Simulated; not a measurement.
Consider SiCCl2 (slab).

Input file:

```
crystal:
  lattice:
    - [3.358, 0.0, 0.0]
    - [-1.679, 2.9081133059, 0.0]
    - [0.0, 0.0, 32.0]
  atoms:
    - { symbol: C, position: [0.3333333333, 0.6666666667, 0.5072034934] }
    - { symbol: Si, position: [0.6666666667, 0.3333333333, 0.4904679315] }
    - { symbol: Cl, position: [0.3333333333, 0.6666666667, 0.563187121] }
    - { symbol: Cl, position: [0.6666666667, 0.3333333333, 0.428062121] }
  periodic: [true, true, false]
basis:
  ecutwfc: 420
kpoints:
  mp_grid: { grid: [9, 9, 1] }
hamiltonian:
  xc: pbe
  dispersion: d3bj
scf:
  occupations: { method: gaussian, width: 0.02 }
output:
  forces: true
  stress: true
  eigenvalues: true
  write_density: true
  write_potential: true
  elf: true
  volumetric_format: npy
```

Command:

```sh
dft run input.yaml --threads 1 --pin off --max-ram 3072MiB --backend cpu --events-out ev --progress --plain --runs-dir out
```

Not relaxed (largest force 1.0 eV/Å).

Method: DFT PBE+D3(BJ), scalar-relativistic, plane waves, PAW.

Q: What will maps of the valence pseudo-density and electron localisation function show?

A: C–Cl (1.79 Å): ρ is about 1.3 e/Å³ halfway; the ELF peaks at about 0.85 between the atoms (a covalent bond).
Si–Cl (2.00 Å): ρ at the midpoint is about 1 e/Å³; the ELF peaks at about 0.85 between the atoms (a shared but strongly polarised pair).
Si–C (2.01 Å): the density is about 0.77 e/Å³ at the midpoint; the ELF peaks at about 0.95 between the atoms; localised, covalent bonding.

Q: Metal or insulator at this level of theory?

A: It is gapped, with a Kohn–Sham gap of 1.9 eV on the k-point mesh, an upper bound to the gap of this method.

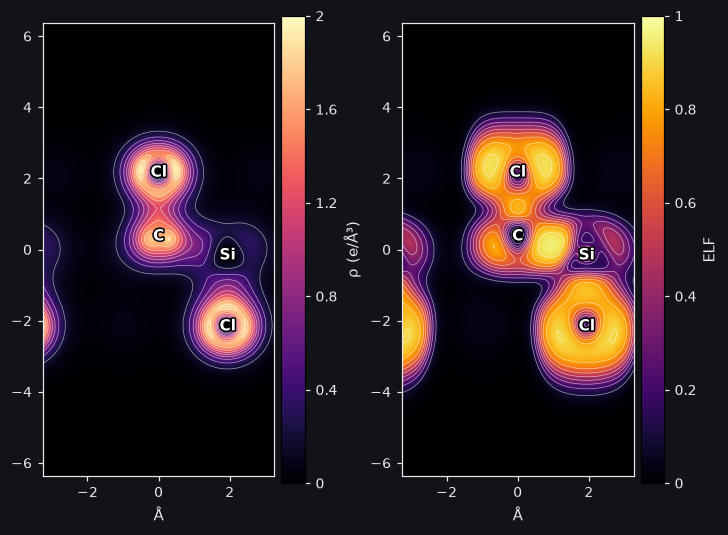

Computed valence pseudo-density and electron localisation function on the (110) plane of the calculation cell, a cut from vacuum to vacuum, in this order. 

The density is the valence pseudo-density of a PAW calculation; it isn't the true density close to the nuclei.

Cost: the PBE+D3(BJ) single point behind this (4 atoms in its input) took 12 s of wall time on one thread of Intel Xeon Platinum 8375C (Ice Lake). The host was shared with other jobs. The program was a development build.
